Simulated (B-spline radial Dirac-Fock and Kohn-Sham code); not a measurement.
The ion Md⁴⁺ ([Rn] 5f11). Computed with a radial B-spline solver: independent-particle rates on relativistic LDA orbitals of the hole state (multipoles to L = 3), energies from Dirac–Fock ΔSCF. Widths ruled by Coster–Kronig decay come out up to twice the measured ones in this model.

What should this plot look like? X-ray emission lines that fill an N4 (4d3/2) hole, as sticks, on a logarithmic intensity axis. Multiplet splitting by the open shell is left out.

The strongest line is N4-N6 at 491.8 eV with 48.2 % of the photons, then N4-O2 at 721.2 eV (23 %), N4-O6 at 1.1080 keV (22 %), N4-P2 at 1.0790 keV (4.1 %), N4-O3 at 823.4 eV (2.2 %). The hole has a width of 6.25 eV and a fluorescence yield of 0.00131.

Here it is:

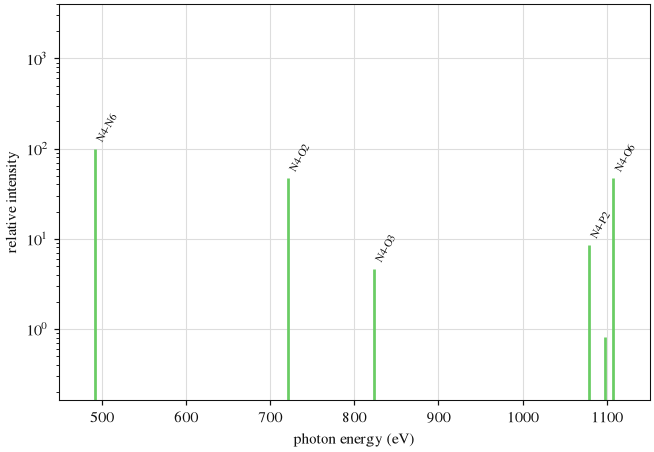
